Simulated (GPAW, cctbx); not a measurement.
# Mg₂Ge: does the functional change the density? PBE, LDA, RPBE and r²SCAN

Mg₂Ge (space group Fm3̄m, No. 225), with a = 6.418 Å. The same cell was run with PBE, LDA, RPBE and r²SCAN in GPAW, and the bars show how far three structure factors of the conventional cell lie from those by PBE. The geometry is the one relaxed with PBE. Core electrons are frozen as in free atoms, for r²SCAN as in those by PBE.

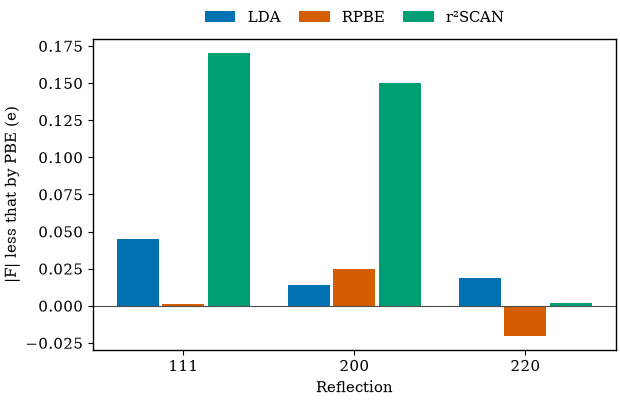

```
functional  F(111) (e)  F(200) (e)  F(220) (e)
       PBE     113.617      34.764     166.057
       LDA     113.662      34.778     166.076
      RPBE     113.618      34.789     166.037
    r²SCAN     113.787      34.914     166.059
```

The largest difference is 0.170 e, by r²SCAN on 111. For comparison, bonding itself changes |F| of 111 by 1.090 e with PBE, so the choice of functional is a small correction to it.

Unless a measurement is named, the values are calculated.

Wall times of the underlying runs (Mg2Ge), on shared hosts:

| program | run | level | atoms | k-mesh | cutoff | hardware | runs | wall time |
| --- | --- | --- | --- | --- | --- | --- | --- | --- |
| GPAW | SCF and density | PBE | 3 | 6×6×6 | 450 eV | 4 MPI ranks of Arm Neoverse V1 | 1 | 6.3 s |
| GPAW | SCF and density | LDA | 3 | 6×6×6 | 450 eV | 4 MPI ranks of Arm Neoverse V1 | 1 | 6.1 s |
| cctbx | structure factors | – | – | – | – | 1 thread of Arm Neoverse V1 | 3 | 0.28 to 0.31 s each |
| GPAW | SCF and density | RPBE | 3 | 6×6×6 | 450 eV | 4 MPI ranks of Arm Neoverse V1 | 1 | 7 s |
| GPAW | SCF and density | r2SCAN | 3 | 6×6×6 | 450 eV | 4 MPI ranks of Arm Neoverse V1 | 1 | 12 s |

Each time is that of one step. Some steps read the files of earlier runs, which need not all be listed here.
